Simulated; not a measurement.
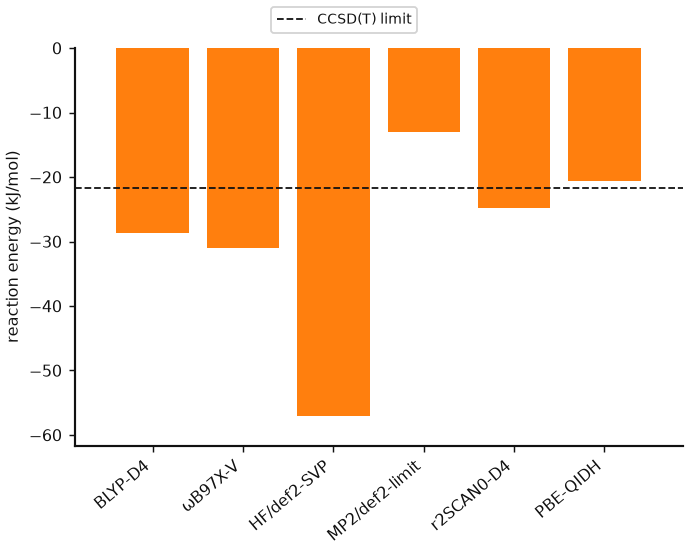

Electronic reaction energy of C₂H₄BClS (SB1CC1Cl) + HF (F) → C₂H₃BClF (FB1CC1Cl) + H₂S (S) (SMILES in brackets) at several levels (functionals in def2-TZVPP unless a basis is named), isolated molecules at PBE0-D4 triple-zeta geometries, minima by their frequencies, no zero-point or thermal terms. The line is frozen-core CCSD(T) at the basis limit (MP2 extrapolated from triple and quadruple zeta, plus CCSD(T) less MP2 in a smaller set). PBE-QIDH holds a correlation term that converges slowly with the basis, so part of the distance to the limit is basis error. No dispersion term is added to PBE-QIDH. The distance of HF/def2-SVP to the limit includes basis error.

Question: Which level comes closest to the line (CCSD(T) limit), and which misses most?

Answer: Closest PBE-QIDH (−20.6 kJ/mol), against −21.7 kJ/mol; farthest HF/def2-SVP (−57.1 kJ/mol).

Question: What do zero-point energy and temperature add?

Answer: Zero-point change −5.6 kJ/mol; at 298.15 K and 1 bar the CCSD(T) limit plus thermal terms gives an enthalpy of reaction of −27.5 and a free energy of −32.7 kJ/mol (harmonic PBE0-D4 modes, ideal gas).
